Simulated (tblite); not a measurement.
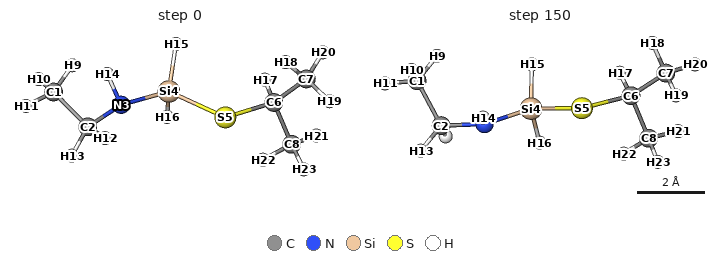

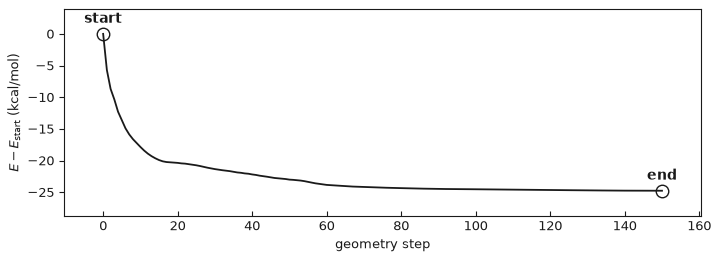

First and last geometry of a relaxation of C$_{5}$H$_{15}$NSSi, with the history of the run. The picture is a ball-and-stick view, seen at a tilt.

These are results of GFN2-xTB geometry optimisation, gas phase in tblite 0.8.0, not measurements. 

**What do the curves and the structures tell?**

It converged. The atom that moves furthest after the best rigid fit is H14 (1.43 Å). Largest moves by element: H 1.43 Å, N 0.71 Å, Si 0.59 Å, C 0.41 Å, S 0.32 Å. Near-neighbour distances that change, for instance: N3–Si4 1.784 → 1.703 Å, N3–H14 1.056 → 1.009 Å, C2–H13 1.134 → 1.095 Å, C1–H10 1.126 → 1.088 Å. Among the angles between lasting bonds that change: C2–N3–Si4 109.1° → 122.3°, Si4–N3–H14 105.8° → 118.6°, C1–C2–N3 106.5° → 113.2°. Among other motions, groups turn about C6–C7 by about 30°, S5–C6 by about 25°. Over 150 geometry steps the energy falls by 24.8 kcal/mol.

```tsv
step	E − E(0), kcal/mol
0	0.00
1	-5.71
2	-8.69
3	-10.35
4	-12.30
5	-13.61
6	-14.92
7	-15.88
8	-16.63
9	-17.24
10	-17.86
17	-20.24
25	-20.75
32	-21.53
39	-22.09
47	-22.82
54	-23.26
62	-23.93
69	-24.16
76	-24.30
84	-24.42
91	-24.50
98	-24.53
106	-24.57
113	-24.62
121	-24.67
128	-24.70
135	-24.74
143	-24.76
150	-24.77
```

The GFN2-xTB geometry optimisation behind this (23 atoms in its input) took 1.6 s (wall time) on one thread of Arm Neoverse V1, with a peak memory of 0.18 GiB. The host was shared, so the time is rough.
